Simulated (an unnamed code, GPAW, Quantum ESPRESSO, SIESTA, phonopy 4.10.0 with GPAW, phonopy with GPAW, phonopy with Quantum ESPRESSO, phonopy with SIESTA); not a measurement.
Below: the vibrational modes at Γ of LiCa, space group Pm-3m.

Computed with phonopy 4.10.0 with GPAW 26.7.0: DFT LDA, scalar-relativistic, plane waves, GPAW PAW setups. Settings: cutoff 650 eV, smearing width 0.1 eV, 12×12×12 k-mesh, own relaxed cell on, 1×1×1 supercell, displacement 0.03 Å, n displaced cells 2.

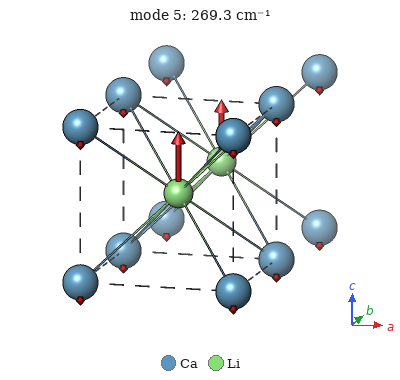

Displacement patterns of mode 5 at Γ; arrows are exaggerated. 1×2×1 cells are drawn. Some periodic images of atoms are drawn too.

Question: What does this show?

The highest mode in this list at Γ, 269.3 cm⁻¹, is mostly motion of Li (85 % of the kinetic energy). 2 atoms give 6 modes, of which three are translations at zero and 3 are optical. In the optical mode the centre of mass rests, so Li takes the share M(Ca)/(M(Li) + M(Ca)) = 85 % of the kinetic energy.

Run time: 36 s on 4 MPI ranks of Arm Neoverse V1, shared host (GPAW, forces on displaced supercells, LDA, LiCa, 2 atoms, k-mesh 12×12×12, supercell 1×1×1).

[Hosts, paths, dates, database ids (printed as entryN), source tags and the programs' standing remarks are cut or masked in the printed files.]

[This study's Quantum ESPRESSO runs used version 7.5.]
